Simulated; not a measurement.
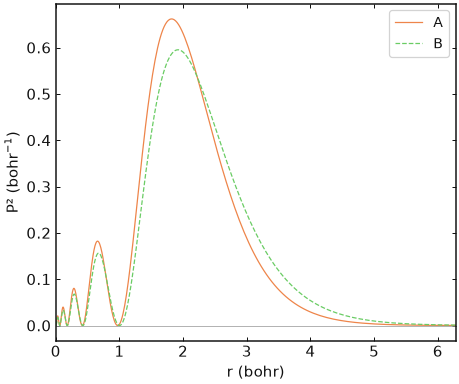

Two nuclei with the same 87 electrons, [Rn] 7s1 (high spin), were computed: Fr; Ra⁺. The calculation used the in-house radial solver at this level: scalar-relativistic Kohn-Sham, LB94 model potential, spin-polarised, spherical densities, finite nucleus.

The plot shows P² of the 6p down orbital in both runs (large components where relativistic).

> Which curve belongs to which run?

A is Ra⁺ (⟨r⟩ = 2.07 bohr, eigenvalue −27.4 eV); B is Fr (⟨r⟩ = 2.24 bohr, eigenvalue −16.6 eV). The larger nuclear charge pulls the orbital in.

Cost: of two timed runs behind this, the shorter took 7 s of wall time and the longer 12 s, on one thread (processor not recorded).
